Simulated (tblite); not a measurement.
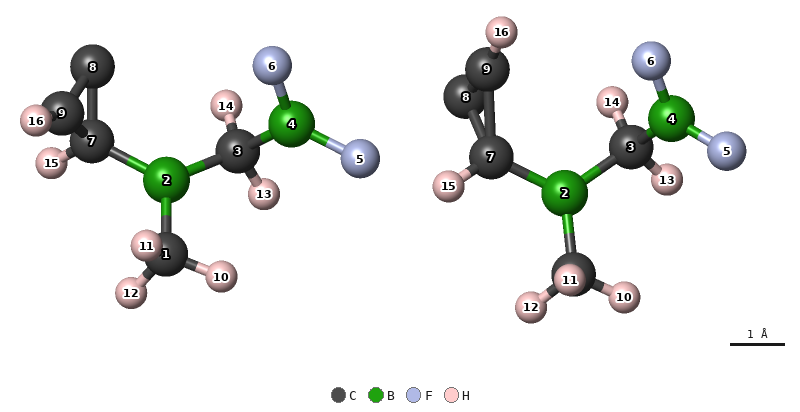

Two geometries of C5H7B2F2 (multiplicity 2), drawn at one scale. One is the start of a relaxation, the other its converged end. A ball-and-stick model, seen at a tilt.

Computed with GFN2-xTB geometry optimisation, gas phase in tblite. 

Which one is relaxed?

The right one is the relaxed one. The largest move after the best rigid fit is that of H16, 2.17 Å. Largest moves by element: H 2.17 Å, C 1.08 Å, F 0.93 Å, B 0.48 Å. Some distances before and after: C7–C9 1.396 → 1.661 Å, C8–C9 1.458 → 1.268 Å, B4–F5 1.447 → 1.321 Å, B4–F6 1.434 → 1.324 Å. Among the angles between lasting bonds that change: C8–C7–C9 62.8° → 47.0°, C7–C8–C9 58.4° → 73.3°, C7–C9–H16 151.0° → 137.6°. Groups turn about B2–C7 by about 80°, C3–B4 by about 20°. Over 124 geometry steps the energy falls by 191.5 kJ/mol.

The GFN2-xTB geometry optimisation behind this (16 atoms in its input) took 0.85 s of wall time on one thread of Arm Neoverse V1, with a peak memory of 0.18 GiB. The host was shared with other jobs, which can slow a run.
